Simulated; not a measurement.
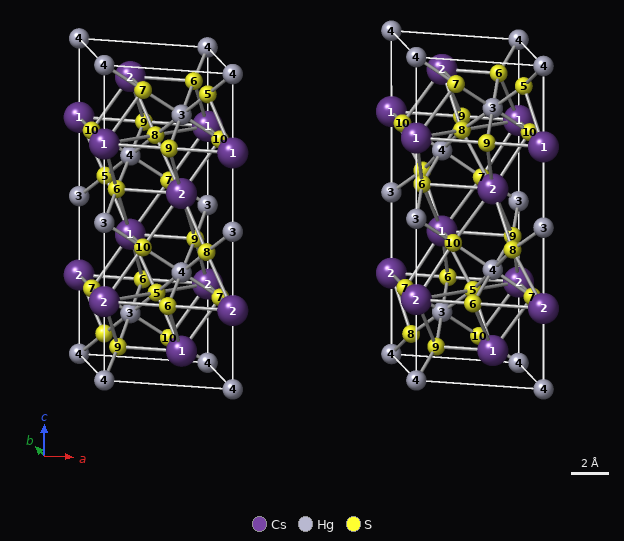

Two geometries of crystalline CsHgS$_{3}$ (a generated structure, set up in R-3c) (coarse preliminary run), drawn at one scale. One is the start of a relaxation, the other its converged end. Style: ball-and-stick. Shown: the conventional cell (3 times the calculation's cell), slightly off an axis. Lengths and directions refer to the drawn axes.

The calculation used DFT PBE, scalar-relativistic, plane waves, PAW. Set-up: plane-wave cutoff 420 eV; k-point mesh 4 × 4 × 4; occupations gaussian; smearing width 0.1 eV; no spin polarisation; cell and atoms relaxed; force threshold 0.04 eV/Å; at most 70 steps.

Question: Which one is relaxed?

Answer: The left one is the relaxed one. The energy falls by 42.3 meV per atom in 2 accepted moves (3 points after the start). The largest force component goes from 0.42 to 0.023 eV/Å. Pressure: −0.27 GPa at the start and −0.06 GPa at the end. At 1 point the geometry stayed and the basis and grid were re-selected for the new cell (energy shift of less than 0.05 meV per atom at most each time). The largest moves relative to the cell, 0.37 Å, are those of S5, S6, S7, S8, S9 and S10. S9 goes along −a. Cs and Hg stay in place. The volume changes by −0.5 %, with a = b 7.375 → 7.449 Å (+1.0 %), c 18.065 → 17.618 Å (−2.5 %). Near-neighbour distances that change, for instance: Cs1–S10 3.282 → 3.683 Å, Cs1–S10 (another image) 4.093 → 3.766 Å, Cs1–S5 3.710 → 3.640 Å, Hg3–S10 2.639 → 2.604 Å. Bond angles that change, for instance: Hg3–S6–Hg4 162.3° → 178.2°, Cs1–S6–Cs1 167.4° → 178.7°, Cs2–S6–Hg3 81.2° → 89.1°. The space group stays R-3c (No. 167).

Cost: the PBE cell relaxation behind this (10 atoms in its input) took 22 s (wall time) on one thread of AMD EPYC 9R45 (Zen 5), with a peak memory of 0.67 GiB. The command was `dft run input.yaml --threads 1 --pin off --max-ram 2560MiB --backend cpu --events-out ev --progress --plain --runs-dir out`. The host was shared, so the time is rough. The program was a development build.
